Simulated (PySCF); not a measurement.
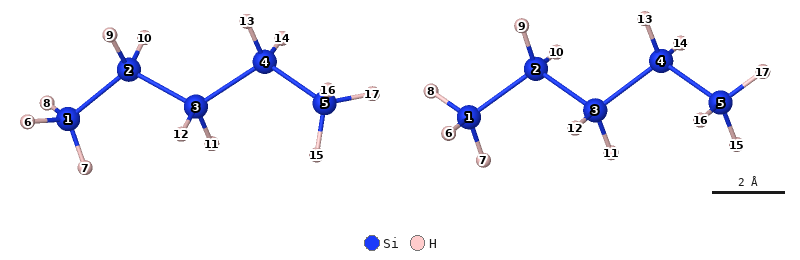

Two geometries of Si5H12, drawn at one scale. One is the start of a relaxation, the other its converged end. A ball-and-stick model, seen at a tilt.

Method: PBE0-D3(BJ)/def2-TZVP geometry optimisation, gas phase (PySCF). 

Q: Which geometry has the lower energy?

A: The right one is the relaxed one. The start comes from GFN2-xTB. Its atoms were then displaced at random by about 0.01 Å. After 18 geometry steps the energy has fallen by 7.01 kcal/mol. H16 moves most after the best rigid fit: 1.14 Å. Largest moves by element: H 1.14 Å, Si 0.28 Å. Some distances before and after: Si1–Si2 2.300 → 2.338 Å, Si3–Si4 2.374 → 2.338 Å, Si1–H7 1.454 → 1.488 Å, Si1–H6 1.460 → 1.488 Å. Among the angles between lasting bonds that change: Si2–Si3–Si4 121.3° → 111.0°, H9–Si2–H10 102.1° → 108.0°, Si1–Si2–Si3 116.7° → 111.3°. Among other motions, groups turn about Si4–Si5 by about 50°, Si1–Si2 by about 40°. Cost: 4.5 min on 2 threads of AMD EPYC 9R14, on a shared host.
